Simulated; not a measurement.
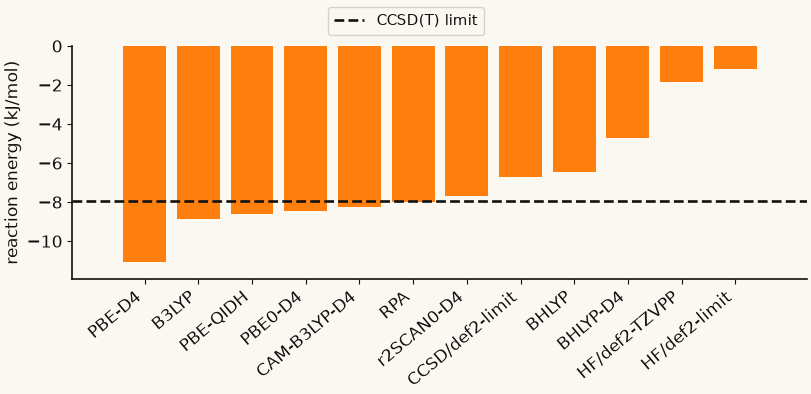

Electronic reaction energy of BSiH₄O₂F (O[SiH2]OBF) + CH₄O (CO) → CH₄BFO (COBF) + SiH₄O₂ (O[SiH2]O) (SMILES in brackets) at several levels (functionals in def2-TZVPP unless a basis is named), isolated molecules at PBE0-D4 triple-zeta geometries, minima by their frequencies, no zero-point or thermal terms. The line is frozen-core CCSD(T) at the basis limit (MP2 extrapolated from triple and quadruple zeta, plus CCSD(T) less MP2 in a smaller set). PBE-QIDH and RPA hold a correlation term that converges slowly with the basis, so part of the distance to the limit is basis error. No dispersion term is added to B3LYP, PBE-QIDH and BHLYP.

**Which level comes closest to the line (CCSD(T) limit), and which misses most?**

Closest RPA (−8.0 kJ/mol), against −7.9 kJ/mol; farthest HF/def2-limit (−1.2 kJ/mol).

**What do zero-point energy and temperature add?**

Zero-point change 1.0 kJ/mol; at 298.15 K and 1 bar the CCSD(T) limit plus thermal terms gives an enthalpy of reaction of −8.6 and a free energy of −3.1 kJ/mol (harmonic PBE0-D4 modes, ideal gas).

Note: one conformer of each flexible molecule.
